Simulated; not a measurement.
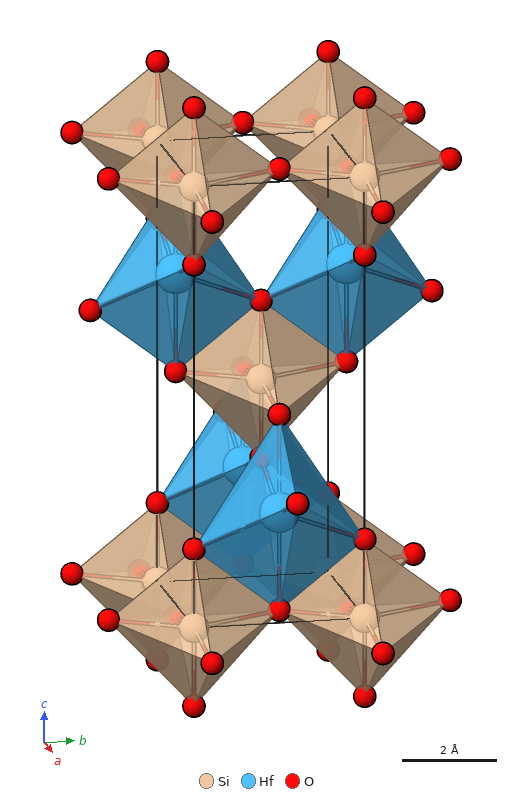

Polyhedral drawing of the structure, looking slightly off an axis. Thin lines show the conventional unit cell, with boundary atoms drawn in all their periodic places. Some neighbours outside the box are added.

HfSiO4, space group I-4m2 (No. 119), a = 3.72 Å, b = 3.72 Å, c = 9.76 Å, α = 90.00°, β = 90.00°, γ = 90.00°.

Level of theory and settings: difference of finished runs, DFT, PBE, plane waves, PAW, a 420 eV plane-wave basis.

Predict the gap.

An insulator at this level, with a gap of 3.99 eV.

The model was built from a structure type filled with these elements by a generator (whether the compound takes this form wasn't checked). Earlier steps of the study may have refined or changed the cell and positions. It went into a calculation with the program.
